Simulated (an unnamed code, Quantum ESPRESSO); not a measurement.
# honeycomb GaP, 1 layer: biaxial strain by an ASE script, part 2 of 2

Aim: band edges, gap and stiffness of honeycomb GaP, 1 layer under biaxial strain.

Quantum ESPRESSO 7.5; plane-wave DFT, PBE, GBRV ultrasoft pseudopotentials; geometry by the unnamed code with PAW datasets.

So far: The structure; Relaxation with the unnamed code.

**3. Running the series**

Under ESM bc1 levels count from the vacuum, or from the mean of the two vacuum levels where the sheet has a dipole, so band edges at unlike strains can be compared.

Level of this step: plane-wave DFT, PBE, GBRV ultrasoft pseudopotentials (Quantum ESPRESSO 7.5).

Contents of run.py:

```python
import json
import numpy as np
from ase import Atoms
from ase.calculators.espresso import Espresso, EspressoProfile

profile = EspressoProfile(command='mpirun -n 2 pw.x -nk 2', pseudo_dir='../pseudo')
pseudopotentials = {'Ga': 'ga_pbe_v1.4.uspp.F.UPF', 'P': 'p_pbe_v1.5.uspp.F.UPF'}
system = {'ecutwfc': 40, 'ecutrho': 200, 'occupations': 'smearing', 'smearing': 'fd', 'degauss': 0.002}


def calculator(name, kpts, **extra):
    data = dict(control=dict(tprnfor=True, verbosity='high', disk_io='none'),
                system=system | extra,
                electrons=dict(conv_thr=1e-09, mixing_beta=0.4, mixing_mode='plain',
                               electron_maxstep=100))
    return Espresso(profile=profile, directory=name, pseudopotentials=pseudopotentials, kpts=kpts, input_data=data)


def centre(atoms):
    z = atoms.positions[:, 2]
    atoms.positions[:, 2] -= (z.max() + z.min()) / 2  # ESM wants the slab about z = 0
    return atoms

sheet = Atoms(
    ['P', 'Ga'],
    scaled_positions=[
        [0.6666666667, 0.3333333333, 0.4875694758],
        [0.3333333333, 0.6666666667, 0.5124305242]],
    cell=[
        [3.897612635814, 0.000000000000, 0.000000000000],
        [-1.948806317907, 3.375431556726, 0.000000000000],
        [0.000000000000, 0.000000000000, 15.400000000000]],
    pbc=True)

rows = []
for strain in [-0.03, -0.015, 0.0, 0.015, 0.03]:
    atoms = sheet.copy()
    atoms.set_cell(sheet.cell.array * [[1 + strain], [1 + strain], [1]], scale_atoms=True)
    atoms = centre(atoms)
    atoms.calc = calculator(f's{strain:+.3f}', (12, 12, 1), assume_isolated='esm', esm_bc='bc1', nbnd=16)
    energy = atoms.get_potential_energy()
    levels = np.array([atoms.calc.get_eigenvalues(kpt=i) for i in range(len(atoms.calc.get_ibz_k_points()))])
    top, bottom = levels[:, 11].max(), levels[:, 12].min()
    direct = (levels[:, 12] - levels[:, 11]).min()
    rows.append([strain, energy, top, bottom, direct])
    print(f'strain {strain:+.3f}: E = {energy:.5f} eV, valence top {top:.3f}, conduction bottom {bottom:.3f}, '
          f'gap {bottom - top:.3f}, least direct gap {direct:.3f} eV')

x, energy, top, bottom, direct = np.array(rows).T
area = np.linalg.norm(np.cross(*sheet.cell[:2]))
stiffness = np.polyfit(x, energy, 2)[0] / area * 16.0218  # C11 + C12, heights clamped
print(f'valence and conduction edges move by {np.polyfit(x, top, 1)[0]:.2f} and {np.polyfit(x, bottom, 1)[0]:.2f} eV per unit biaxial strain')
print(f'C11 + C12 with clamped heights: {stiffness:.1f} N/m')
json.dump(dict(rows=rows, stiffness=stiffness), open('result.json', 'w'))
```

The run is started by

```bash
> OMP_NUM_THREADS=1 python run.py
```

Output:

```text
strain -0.030: E = -5862.03536 eV, valence top -5.318, conduction bottom -3.119, gap 2.199, least direct gap 2.246 eV
strain -0.015: E = -5862.09483 eV, valence top -5.330, conduction bottom -3.323, gap 2.007, least direct gap 2.221 eV
strain +0.000: E = -5862.11350 eV, valence top -5.339, conduction bottom -3.701, gap 1.638, least direct gap 2.113 eV
strain +0.015: E = -5862.09703 eV, valence top -5.345, conduction bottom -4.060, gap 1.285, least direct gap 1.825 eV
strain +0.030: E = -5862.05088 eV, valence top -5.347, conduction bottom -4.396, gap 0.951, least direct gap 1.550 eV
valence and conduction edges move by -0.50 and -21.94 eV per unit biaxial strain
C11 + C12 with clamped heights: 95.3 N/m
```

Hardware: 2 MPI ranks of Intel Xeon 6975P-C (Granite Rapids), shared host.

The input that ASE wrote for the first run, and its log:

```
&CONTROL
   verbosity        = 'high'
   tprnfor          = .true.
   disk_io          = 'none'
   pseudo_dir       = '../pseudo'
/
&SYSTEM
   nbnd             = 16
   ecutwfc          = 40
   ecutrho          = 200
   occupations      = 'smearing'
   degauss          = 0.002
   smearing         = 'fd'
   assume_isolated  = 'esm'
   esm_bc           = 'bc1'
   ntyp             = 2
   nat              = 2
   ibrav            = 0
/
&ELECTRONS
   electron_maxstep = 100
   conv_thr         = 1e-09
   mixing_mode      = 'plain'
   mixing_beta      = 0.4
/
&IONS
/
&CELL
/
&FCP
/
&RISM
/
ATOMIC_SPECIES
P 30.973761998 p_pbe_v1.5.uspp.F.UPF
Ga 69.723 ga_pbe_v1.4.uspp.F.UPF

K_POINTS automatic
12 12 1  0 0 0

CELL_PARAMETERS angstrom
3.78068425673958 0.00000000000000 0.00000000000000
-1.89034212836979 3.27416861002422 0.00000000000000
0.00000000000000 0.00000000000000 15.40000000000000

ATOMIC_POSITIONS angstrom
P 1.8903421286 1.0913895366 -0.1914300727  
Ga -0.0000000002 2.1827790735 0.1914300727
```

```text
Program PWSCF v.7.5 starts
[citation notice left out]

     Parallel version (MPI & OpenMP), running on       2 processor cores
     Number of MPI processes:                 2
     Threads/MPI process:                     1

     MPI processes distributed on     1 nodes
[... 1 line left out ...]

Warning: card &CELL ignored
Warning: card &FCP ignored
Warning: card &RISM ignored

     Current dimensions of program PWSCF are:
     Max number of different atomic species (ntypx) = 10
     Max number of k-points (npk) =  40000
     Max angular momentum in pseudopotentials (lmaxx) =  4
     Message from routine setup:
     using ibrav=0 with symmetry is DISCOURAGED, use correct ibrav instead

     K-points division:     npool     =       2
     Subspace diagonalization in iterative solution of the eigenvalue problem:
     a serial algorithm will be used

     G-vector sticks info
     --------------------
     sticks:   dense  smooth     PW     G-vecs:    dense   smooth      PW
     Sum         703     559    163                61313    43971    7151

     Using Slab Decomposition

     bravais-lattice index     =            0
     lattice parameter (alat)  =       7.1445  a.u.
     unit-cell volume          =    1286.4377 (a.u.)^3
     number of atoms/cell      =            2
     number of atomic types    =            2
     number of electrons       =        24.00
     number of Kohn-Sham states=           16
     kinetic-energy cutoff     =      40.0000  Ry
     charge density cutoff     =     200.0000  Ry
     scf convergence threshold =      1.0E-09
     mixing beta               =       0.4000
     number of iterations used =            8  plain     mixing
     Exchange-correlation=  SLA  PW   PBX  PBC
                           (   1   4   3   4   0   0   0)

     Effective Screening Medium Method
     =================================
     Boundary Conditions: Vacuum-Slab-Vacuum
     total charge in unit cell        =   0.0000
     grid points for fit at edges     =        4

[... 10 lines left out ...]
     PseudoPot. # 1 for P  read from file:
     ../pseudo/p_pbe_v1.5.uspp.F.UPF
     Pseudo is Ultrasoft + core correction, Zval =  5.0
     Generated by new atomic code, or converted to UPF format
     Using radial grid of  903 points,  6 beta functions with:
                l(1) =   0
                l(2) =   0
                l(3) =   1
                l(4) =   1
                l(5) =   2
                l(6) =   2
     Q(r) pseudized with  8 coefficients,  rinner =    1.300   1.300   1.300
                                                       1.300   1.300

     PseudoPot. # 2 for Ga read from file:
     ../pseudo/ga_pbe_v1.4.uspp.F.UPF
     Pseudo is Ultrasoft + core correction, Zval = 19.0
     Generated by new atomic code, or converted to UPF format
     Using radial grid of  871 points,  6 beta functions with:
                l(1) =   0
[... 374 lines left out ...]

     total energy              =    -430.85169005 Ry
     estimated scf accuracy    <          4.7E-09 Ry

     iteration # 13     ecut=    40.00 Ry     beta= 0.40
[... 1 line left out ...]

[... 1 line left out ...]
------------------
[... 1 line left out ...]

     negative rho (up, down):  2.983E-04 0.000E+00

[... 1 line left out ...]

     End of self-consistent calculation

          k = 0.0000 0.0000 0.0000 (  5453 PWs)   bands (ev):

   -99.2459 -99.1468 -99.1468 -19.7682 -19.6592 -19.6592 -19.5408 -19.5408
   -16.6246  -7.7898  -5.6324  -5.6324  -2.9338  -1.5124  -0.2599  -0.2599

     occupation numbers
     1.0000   1.0000   1.0000   1.0000   1.0000   1.0000   1.0000   1.0000
     1.0000   1.0000   1.0000   1.0000   0.0000   0.0000   0.0000   0.0000

[... 108 lines left out ...]

     the Fermi energy is    -4.3042 ev

!    total energy              =    -430.85169006 Ry
     estimated scf accuracy    <          9.9E-10 Ry
     smearing contrib. (-TS)   =       0.00000000 Ry
     internal energy E=F+TS    =    -430.85169006 Ry

     The total energy is F=E-TS. E is the sum of the following terms:
     one-electron contribution =    -203.57902939 Ry
     hartree contribution      =      98.94803940 Ry
     xc contribution           =     -54.45813508 Ry
     ewald contribution        =    -271.76256498 Ry

     convergence has been achieved in  13 iterations

     negative rho (up, down):  2.983E-04 0.000E+00

     Forces acting on atoms (cartesian axes, Ry/au):

     atom    1 type  1   force =     0.00000000    0.00000000   -0.00764161
     atom    2 type  2   force =     0.00000000    0.00000000    0.00758114
     The non-local contrib.  to forces
     atom    1 type  1   force =     0.00000000    0.00000000    0.14818237
     atom    2 type  2   force =     0.00000000    0.00000000    0.18017942
     The ionic contribution  to forces
     atom    1 type  1   force =    -0.00000000    0.00000000   -8.45079413
     atom    2 type  2   force =     0.00000000   -0.00000000    8.45079413
     The local contribution  to forces
     atom    1 type  1   force =     0.00000000   -0.00000000    8.30367764
     atom    2 type  2   force =     0.00000022   -0.00000017   -8.61916496
     The core correction contribution to forces
     atom    1 type  1   force =     0.00000000   -0.00000000   -0.00872766
     atom    2 type  2   force =     0.00000000   -0.00000000   -0.00414615
     The Hubbard contrib.    to forces
     atom    1 type  1   force =     0.00000000    0.00000000    0.00000000
     atom    2 type  2   force =     0.00000000    0.00000000    0.00000000
     The SCF correction term to forces
     atom    1 type  1   force =    -0.00000000    0.00000000    0.00002017
     atom    2 type  2   force =     0.00000000   -0.00000000   -0.00008130

     Total force =     0.010764     Total SCF correction =     0.000084
     Message from routine punch:
     Nothing written, as per user request (disk_io='none')

[... 1 line left out ...]

[... 1 line left out ...]

[... 1 line left out ...]

[... 3 lines left out ...]

[... 1 line left out ...]

[... 2 lines left out ...]

[... 1 line left out ...]

[... 1 line left out ...]

=------------------------------------------------------------------------------=
   JOB DONE.
=------------------------------------------------------------------------------=
```

Numbers from this step:

- biaxial stiffness: 95.25 N/m

The band edge from the vacuum level by biaxial strain:

```tsv
biaxial strain (%)	valence top (eV)	conduction bottom (eV)
-3.00	-5.32	-3.12
-1.50	-5.33	-3.32
0.00	-5.34	-3.70
1.50	-5.34	-4.06
3.00	-5.35	-4.40
```

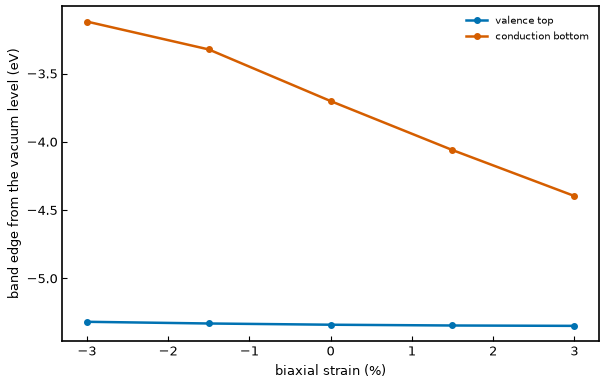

Band edge from the vacuum level against biaxial strain.

Gap against biaxial strain:

```tsv
biaxial strain (%)	on the mesh (eV)	least direct (eV)
-3.00	2.20	2.25
-1.50	2.01	2.22
0.00	1.64	2.11
1.50	1.28	1.83
3.00	0.951	1.55
```

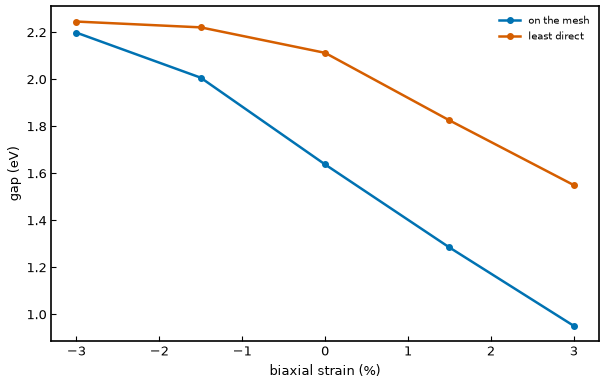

Gap, plotted against biaxial strain.

The energy over the lowest by biaxial strain:

```tsv
biaxial strain (%)	energy over the lowest (meV)
-3.00	78.1
-1.50	18.7
0.00	0
1.50	16.5
3.00	62.6
```

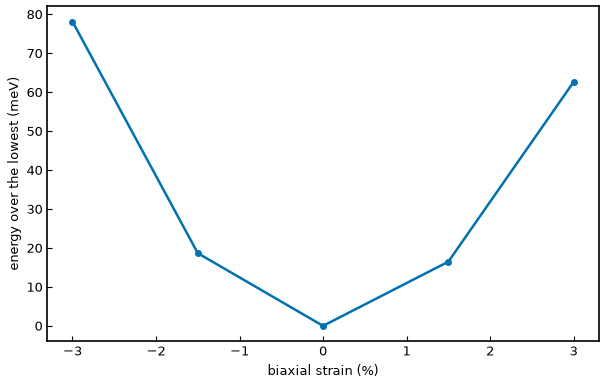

Energy over the lowest against biaxial strain.

**4. The script: RPBE, GBRV ultrasoft**

Level of this step: plane-wave DFT, RPBE, GBRV ultrasoft pseudopotentials made under PBE (Quantum ESPRESSO 7.5). input_dft overrides the functional of the files.

run.py is the input of step 3 with these lines changed:

```diff
@@ -7,3 +7,3 @@
 pseudopotentials = {'Ga': 'ga_pbe_v1.4.uspp.F.UPF', 'P': 'p_pbe_v1.5.uspp.F.UPF'}
-system = {'ecutwfc': 40, 'ecutrho': 200, 'occupations': 'smearing', 'smearing': 'fd', 'degauss': 0.002}
+system = {'ecutwfc': 40, 'ecutrho': 200, 'input_dft': 'rpbe', 'occupations': 'smearing', 'smearing': 'fd', 'degauss': 0.002}
```

The run is started by

```bash
> OMP_NUM_THREADS=1 python run.py
```

Output:

```text
strain -0.030: E = -5863.79404 eV, valence top -5.227, conduction bottom -2.955, gap 2.272, least direct gap 2.317 eV
strain -0.015: E = -5863.87173 eV, valence top -5.239, conduction bottom -3.133, gap 2.106, least direct gap 2.291 eV
strain +0.000: E = -5863.90783 eV, valence top -5.247, conduction bottom -3.509, gap 1.739, least direct gap 2.204 eV
strain +0.015: E = -5863.90800 eV, valence top -5.253, conduction bottom -3.868, gap 1.385, least direct gap 1.918 eV
strain +0.030: E = -5863.87773 eV, valence top -5.255, conduction bottom -4.205, gap 1.050, least direct gap 1.642 eV
valence and conduction edges move by -0.47 and -21.56 eV per unit biaxial strain
C11 + C12 with clamped heights: 97.4 N/m
```

This step gave:

| Property | Result |
| --- | --- |
| biaxial stiffness | 97.36 N/m |

Band edge from the vacuum level against biaxial strain:

```tsv
biaxial strain (%)	valence top (eV)	conduction bottom (eV)
-3.00	-5.23	-2.96
-1.50	-5.24	-3.13
0.00	-5.25	-3.51
1.50	-5.25	-3.87
3.00	-5.26	-4.20
```

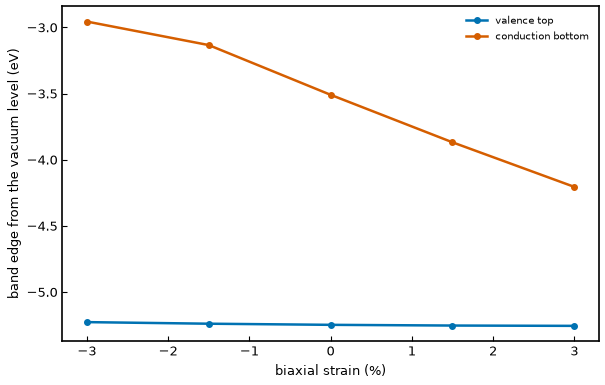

Band edge from the vacuum level, plotted against biaxial strain.

Table of gap by biaxial strain:

```tsv
biaxial strain (%)	on the mesh (eV)	least direct (eV)
-3.00	2.27	2.32
-1.50	2.11	2.29
0.00	1.74	2.20
1.50	1.39	1.92
3.00	1.05	1.64
```

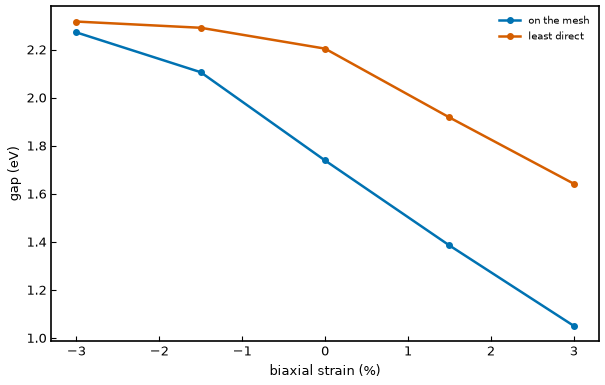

Gap against biaxial strain.

Table of energy over the lowest by biaxial strain:

```tsv
biaxial strain (%)	energy over the lowest (meV)
-3.00	114
-1.50	36.3
0.00	0.175
1.50	0
3.00	30.3
```

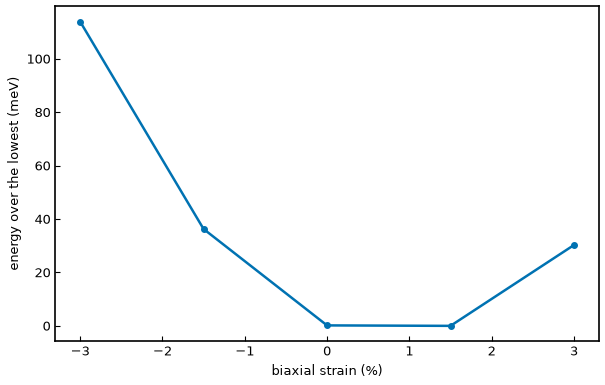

Energy over the lowest against biaxial strain.

**5. The arithmetic**

Under equal strain ε in the plane, E = A (C11 + C12) ε². From the points at ±1.5 %: d²E/dε² = (18.67 + 16.47 − 2 × 0.00) meV / 0.015² = 156 eV, and 156/(2 × 13.156 Å²) × 16.02 = 95 N/m.

**6. Outcome**

- C11 + C12, heights clamped, PBE, GBRV ultrasoft: 95 N/m
- gap on the mesh at zero strain, PBE, GBRV ultrasoft: 1.64 eV
- valence top below the mean of the two vacuum levels at zero strain, PBE, GBRV ultrasoft: 5.34 eV
- shift of the valence top per unit biaxial strain, PBE, GBRV ultrasoft: -0.5 eV
- C11 + C12, heights clamped, RPBE, GBRV ultrasoft (made under PBE): 97 N/m
- gap on the mesh at zero strain, RPBE, GBRV ultrasoft (made under PBE): 1.74 eV
- valence top below the mean of the two vacuum levels at zero strain, RPBE, GBRV ultrasoft (made under PBE): 5.25 eV
- shift of the valence top per unit biaxial strain, RPBE, GBRV ultrasoft (made under PBE): -0.5 eV

The sheet's biaxial stiffness comes to 95 N/m and its gap at zero strain to 1.64 eV (PBE, GBRV ultrasoft). From −3 % to +3 % the gap on the mesh goes from 2.20 to 0.95 eV; it is indirect at every strain. The conduction bottom bends along the series, so the script's straight-line slope describes it poorly. Heights are clamped under strain, which makes a sheet with several atomic planes too stiff. Zero strain is the PBE cell; under RPBE the energy is lowest near +0.8 %, so its stiffness is taken away from its own minimum. Semilocal gaps are too small. The sheet carries a dipole, so the two faces have unlike vacuum levels and the zero lies between them. Spin-orbit coupling is left out; depending on the atoms that carry the levels of interest, it can split and shift them by some tens of meV.

[Logs are printed without paths, hosts, clocks, repeated set-up lines and the standing remarks that a program may print on its own settings, such as how far it seeks lower states.]

[Hosts, paths, dates, database ids (printed as entryN), source tags and the programs' standing remarks are cut or masked in the printed files.]

[Maps of the electrostatic potential energy from the unnamed code leave out the sawtooth potential of an applied field or a dipole correction, so their vacuum need not be flat; planar profiles and work functions include it.]
